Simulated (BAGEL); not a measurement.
**GaH2Br (SMILES [GaH2][Br]) at HF/STO-3G (density fitting with qzvpp-jkfit)**

What is the energy change on altering one bond length of GaH2Br at HF/STO-3G (density fitting with qzvpp-jkfit)? 

Program for the calculation: BAGEL 1.2.2.

3 further runs of the same task are left out: 2 that didn't finish, 1 set aside as unsound or not needed.

**1. The molecule**

GaH2Br: 4 atoms, total charge 0, spin state singlet. SMILES: `[GaH2][Br]`. The shape is that of a PBE0-D4/def2-TZVP optimisation.

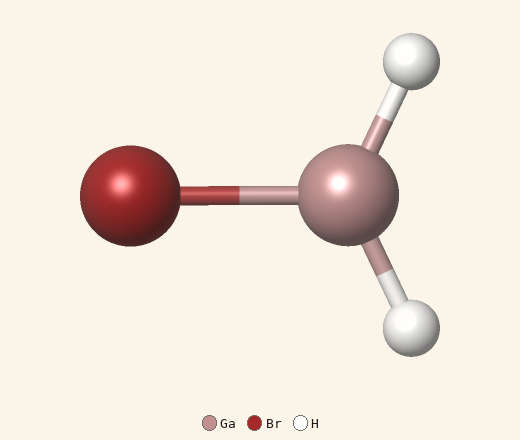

Viewed from a chosen angle; gallium pink, bromine red, hydrogen white.

**2. A single-point energy at HF/STO-3G (density fitting with qzvpp-jkfit)**

job.json reads:

```json
{ "bagel" : [

{
  "title" : "molecule",
  "basis" : "sto-3g",
  "df_basis" : "qzvpp-jkfit",
  "angstrom" : true,
  "geometry" : [
    { "atom" : "Ga", "xyz" : [   -0.204200,    0.020100,   -0.098100 ] },
    { "atom" : "Br", "xyz" : [    1.883000,   -0.317000,    0.792600 ] },
    { "atom" : "H", "xyz" : [   -1.324000,   -0.909600,    0.453800 ] },
    { "atom" : "H", "xyz" : [   -0.299300,    1.146100,   -1.168600 ] }
  ]
},
{ "title" : "hf", "charge" : 0 },
{ "title" : "print", "file" : "orbitals.molden", "orbitals" : true }

]}
```

The run is started by

```bash
$ BAGEL_NUM_THREADS=1 BAGEL job.json > job.out
```

Standard output:

```text
* using 1 threads per process

  ===============================================================
  ===============================================================

  *** Geometry ***

  { "atom" : "Ga", "xyz" : [     -0.385882,      0.037983,     -0.185382 ] },
  { "atom" : "Br", "xyz" : [      3.558354,     -0.599043,      1.497797 ] },
  { "atom" : "H", "xyz" : [     -2.501997,     -1.718895,      0.857558 ] },
  { "atom" : "H", "xyz" : [     -0.565595,      2.165815,     -2.208334 ] },

  Number of auxiliary basis functions:      568

  Since a DF basis is specified, we compute 2- and 3-index integrals:
    o Being stored without compression. Storage requirement is 0.007 GB

  Number of basis functions:       38
  Number of electrons      :       68

    * METHOD: MOLECULE                             0.25

  *** RHF ***

  === Nuclear Repulsion ===
   282.8276995302

      * DIIS with orbital gradients will be used.

  === RHF iteration (sto-3g) ===
      0      -4446.70877531          0.00593124           0.05
      1      -4446.74509722          0.00124883           0.04
      2      -4446.74726908          0.00044567           0.04
      3      -4446.74752351          0.00016775           0.04
      4      -4446.74758838          0.00010199           0.04
      5      -4446.74762639          0.00005258           0.04
      6      -4446.74763500          0.00003953           0.04
      7      -4446.74764475          0.00001461           0.04
      8      -4446.74764585          0.00000349           0.05
      9      -4446.74764588          0.00000127           0.04
     10      -4446.74764589          0.00000030           0.04
     11      -4446.74764589          0.00000015           0.04
     12      -4446.74764589          0.00000005           0.04
     13      -4446.74764589          0.00000003           0.04
     14      -4446.74764589          0.00000001           0.04
     15      -4446.74764589          0.00000000           0.04
    * SCF iteration converged.

    * Permanent dipole moment:
           (    0.623415,    -0.100634,     0.265975) a.u.

    * METHOD: HF                                   0.87

    * METHOD: PRINT                                0.00

  ===============================================================
```

It took 1.3 s on 1 thread of Arm Neoverse V1, shared host.

**3. The distorted shape, same level**

input.json reads:

```json
{ "bagel": [

{
  "title": "molecule",
  "basis": "sto-3g",
  "df_basis": "qzvpp-jkfit",
  "angstrom": true,
  "geometry": [
    { "atom": "Ga", "xyz": [      -0.175672,      -0.317676,       0.223028 ] },
    { "atom": "Br", "xyz": [       1.911528,      -0.654776,       1.113728 ] },
    { "atom": "H", "xyz": [      -1.295472,      -1.247376,       0.774928 ] },
    { "atom": "H", "xyz": [      -0.299300,       1.146100,      -1.168600 ] }
  ]
},

{ "title": "hf" },

{ "title": "print", "file": "orbitals.molden", "orbitals": true }

]}
```

The run is started by

```bash
$ BAGEL_NUM_THREADS=1 BAGEL input.json > input.out
```

Standard output:

```text
* using 1 threads per process

  ===============================================================
  ===============================================================

  *** Geometry ***

  { "atom" : "Ga", "xyz" : [     -0.331972,     -0.600321,      0.421462 ] },
  { "atom" : "Br", "xyz" : [      3.612264,     -1.237347,      2.104641 ] },
  { "atom" : "H", "xyz" : [     -2.448087,     -2.357199,      1.464402 ] },
  { "atom" : "H", "xyz" : [     -0.565595,      2.165815,     -2.208334 ] },

  Number of auxiliary basis functions:      568

  Since a DF basis is specified, we compute 2- and 3-index integrals:
    o Being stored without compression. Storage requirement is 0.007 GB

  Number of basis functions:       38
  Number of electrons      :       68

    * METHOD: MOLECULE                             0.25

  *** RHF ***

  === Nuclear Repulsion ===
   279.7928297766

      * DIIS with orbital gradients will be used.

  === RHF iteration (sto-3g) ===
      0      -4446.62832788          0.00679924           0.05
      1      -4446.67012838          0.00146064           0.05
      2      -4446.67289923          0.00057845           0.04
      3      -4446.67333683          0.00020086           0.05
      4      -4446.67343156          0.00012390           0.04
      5      -4446.67349576          0.00006479           0.05
      6      -4446.67350881          0.00005242           0.05
      7      -4446.67352563          0.00003263           0.05
      8      -4446.67353375          0.00001082           0.05
      9      -4446.67353432          0.00000535           0.05
     10      -4446.67353443          0.00000166           0.05
     11      -4446.67353444          0.00000108           0.05
     12      -4446.67353444          0.00000072           0.05
     13      -4446.67353445          0.00000060           0.04
     14      -4446.67353445          0.00000036           0.05
     15      -4446.67353445          0.00000014           0.04
     16      -4446.67353445          0.00000008           0.04
     17      -4446.67353445          0.00000006           0.04
     18      -4446.67353445          0.00000005           0.04
     19      -4446.67353445          0.00000002           0.04
     20      -4446.67353445          0.00000001           0.04
     21      -4446.67353445          0.00000001           0.05
    * SCF iteration converged.

    * Permanent dipole moment:
           (    0.630877,    -0.077629,     0.246724) a.u.

    * METHOD: HF                                   1.16

    * METHOD: PRINT                                0.00

  ===============================================================
```

Wall time 1.6 s (1 thread of Arm Neoverse V1, shared host).

**4. Summary of results**

Level: HF/STO-3G (density fitting with qzvpp-jkfit).

| quantity | value |
| --- | --- |
| first shape: total energy | -4446.74765 Eh |
| first shape: dipole moment | 1.74 D |
| first shape: HOMO energy | -7.63 eV |
| first shape: LUMO energy | 4.18 eV |
| first shape: HOMO–LUMO gap | 11.81 eV |
| distorted shape: total energy | -4446.67353 Eh |
| distorted shape: dipole moment | 1.73 D |
| distorted shape: HOMO energy | -7.20 eV |
| distorted shape: LUMO energy | 4.28 eV |
| distorted shape: HOMO–LUMO gap | 11.48 eV |
| energy change with the Ga1–H4 bond stretched from 1.557 to 2.024 Å | 2.017 eV |

In words: With the Ga1–H4 bond stretched from 1.557 to 2.024 Å the energy rises by 2.02 eV (47 kcal/mol). The first shape isn't relaxed at this level, so the change isn't measured from a minimum. The minimal basis adds a large error of its own.
